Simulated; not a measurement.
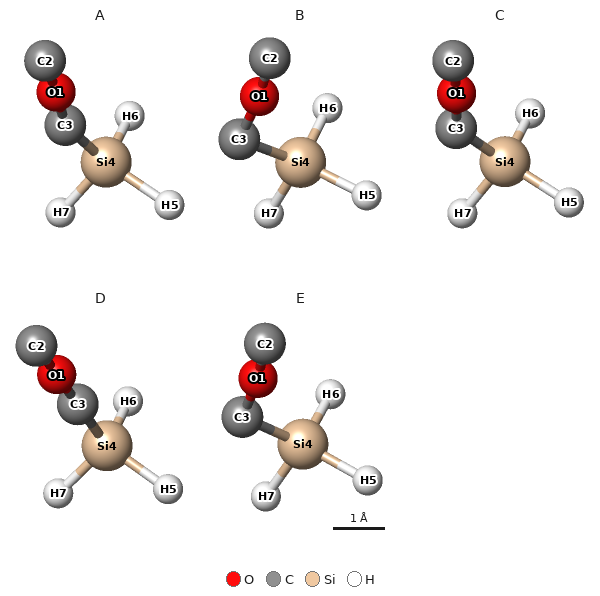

5 geometries from one relaxation of C2H3OSi (charge −1), in shuffled order. Style: ball-and-stick. Shown from a free direction.



These are results of an electronic-structure code, RKS PBE-D4/def2-SVPD, not measurements. Set-up: force threshold 0.03 eV/Å; at most 250 steps.

Order the frames from highest to lowest energy.

D, A, C, E, B. They are steps 0, 11, 12, 14, 17, at +50.0 kJ/mol, +37.0 kJ/mol, +23.7 kJ/mol, +4.11 kJ/mol relative to the last. Over 17 geometry steps the energy falls by 50.0 kJ/mol. The largest force component goes from 1.1 to 0.015 eV/Å. The forces were under the threshold at step 3 (counted from 0), but the run went on from there. The atom that moves furthest after the best rigid fit is C3 (0.85 Å). By element the largest moves are C 0.85 Å, H 0.38 Å, O 0.19 Å, Si 0.15 Å. Near-neighbour distances that change, for instance: O1–C3 1.253 → 1.335 Å, C3–Si4 1.739 → 1.817 Å, Si4–H5 1.511 → 1.543 Å, O1–C2 1.204 → 1.213 Å. Among the angles between lasting bonds that change: O1–C3–Si4 179.9° → 116.6°, C2–O1–C3 180.0° → 171.8°, C3–Si4–H7 115.6° → 107.9°. Cost: 30 s on 2 threads of Arm Neoverse V1, with other jobs on the host.
